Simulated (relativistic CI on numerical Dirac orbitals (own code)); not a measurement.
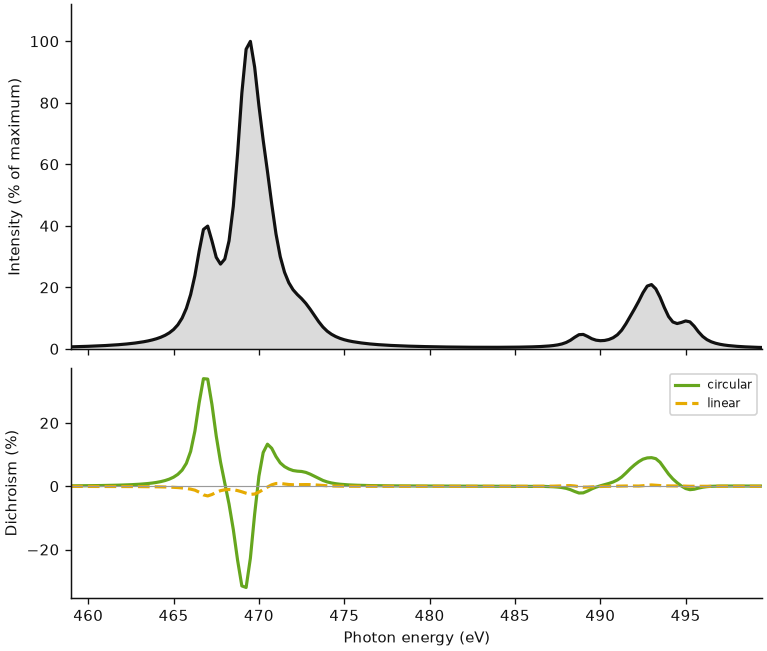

M₂,₃ X-ray absorption of Ru V (Ru⁴⁺), [Kr] 4d⁴, in a field of Td symmetry with 10Dq = −5,200 cm⁻¹. Multiplet model: relativistic Dirac–Coulomb–Breit theory, one configuration a step, Slater integrals scaled by 1, 80 K, Voigt broadening (Lorentzian 1.2 eV, Gaussian 0.4 eV full widths), computed with a radial Dirac CI code. Dichroism is for the ground state at zero temperature, magnetised by an exchange field of 10 meV on Sz (linear: z less the mean of x and y).

> Give the peaks, the centroid and the ground-state spin.

The main maxima lie at 466.9 eV (40), 469.4 eV (100), 492.9 eV (21) and 495.0 eV (9), heights in % of the largest; the centroid is at 473.5 eV. The lower edge holds 0.82 of the intensity (branching ratio, edges parted at 484 eV), and the core spin-orbit splitting of the orbitals is 22.6 eV. The ground state has S = 1.98. The circular dichroism (Δm = −1 less Δm = +1) is largest at 466.8 eV, 34 % of the isotropic maximum; its integrals over the lower and upper edge are 0.035 and 0.015 of the sum over the three polarisations. The magnetised ground state has ⟨Lz⟩ = 0.59 and ⟨Sz⟩ = −0.82.

Caveat: free-ion energies, so absolute edge positions are off by a few eV from solids.
